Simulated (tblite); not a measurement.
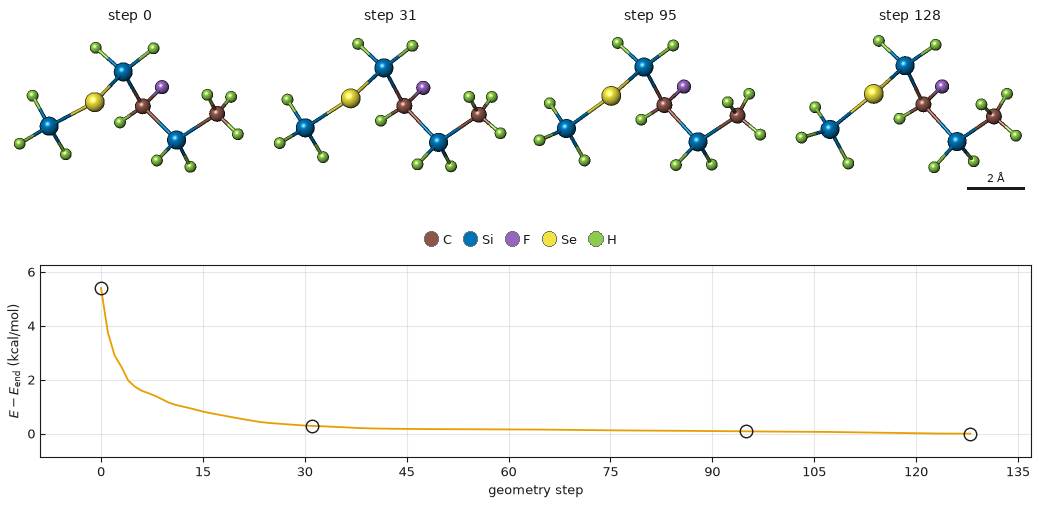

Frames of a relaxation of C2H11FSeSi3, marked on the history of the run. The picture is a ball-and-stick view, seen at a tilt.

Level of theory: tblite, GFN2-xTB geometry optimisation, gas phase. 

> Describe the path.

After 128 geometry steps the energy has fallen by 5.40 kcal/mol. An H atom moves most after the best rigid fit: 0.62 Å. Largest moves by element: H 0.62 Å, Se 0.33 Å, Si 0.26 Å, C 0.21 Å, F 0.14 Å. Near-neighbour distances that change, for instance: C–Si 1.873 → 1.914 Å, C–Si 1.892 → 1.931 Å, C–Si 1.858 → 1.892 Å, C–F 1.372 → 1.400 Å. Bond angles that change, for instance: Si–Se–Si 91.8° → 102.1°, Si–C–Si 110.8° → 118.0°, F–C–H 109.4° → 104.7°. The run took 3.8 s on 1 thread of Intel(R) Xeon(R) Processor @ 2.70GHz, with other jobs on the host. From step 0 to 31: the Se atom moves most (0.24 Å), energy −5.11 kcal/mol. From step 31 to 95: H atoms move most (0.25 Å), energy −0.20 kcal/mol. From step 95 to 128: an H atom moves most (0.28 Å), energy −0.09 kcal/mol.

```json
{"step": "0", "E − E(0), kcal/mol": "0.00"}
{"step": "1", "E − E(0), kcal/mol": "-1.64"}
{"step": "2", "E − E(0), kcal/mol": "-2.50"}
{"step": "3", "E − E(0), kcal/mol": "-2.92"}
{"step": "4", "E − E(0), kcal/mol": "-3.43"}
{"step": "5", "E − E(0), kcal/mol": "-3.66"}
{"step": "6", "E − E(0), kcal/mol": "-3.81"}
{"step": "7", "E − E(0), kcal/mol": "-3.90"}
{"step": "8", "E − E(0), kcal/mol": "-4.00"}
{"step": "9", "E − E(0), kcal/mol": "-4.13"}
{"step": "10", "E − E(0), kcal/mol": "-4.25"}
{"step": "16", "E − E(0), kcal/mol": "-4.64"}
{"step": "22", "E − E(0), kcal/mol": "-4.91"}
{"step": "29", "E − E(0), kcal/mol": "-5.09"}
{"step": "35", "E − E(0), kcal/mol": "-5.15"}
{"step": "41", "E − E(0), kcal/mol": "-5.21"}
{"step": "47", "E − E(0), kcal/mol": "-5.23"}
{"step": "53", "E − E(0), kcal/mol": "-5.24"}
{"step": "60", "E − E(0), kcal/mol": "-5.24"}
{"step": "66", "E − E(0), kcal/mol": "-5.25"}
{"step": "72", "E − E(0), kcal/mol": "-5.27"}
{"step": "78", "E − E(0), kcal/mol": "-5.28"}
{"step": "85", "E − E(0), kcal/mol": "-5.29"}
{"step": "91", "E − E(0), kcal/mol": "-5.31"}
{"step": "97", "E − E(0), kcal/mol": "-5.32"}
{"step": "103", "E − E(0), kcal/mol": "-5.33"}
{"step": "109", "E − E(0), kcal/mol": "-5.34"}
{"step": "116", "E − E(0), kcal/mol": "-5.37"}
{"step": "122", "E − E(0), kcal/mol": "-5.39"}
{"step": "128", "E − E(0), kcal/mol": "-5.40"}
```
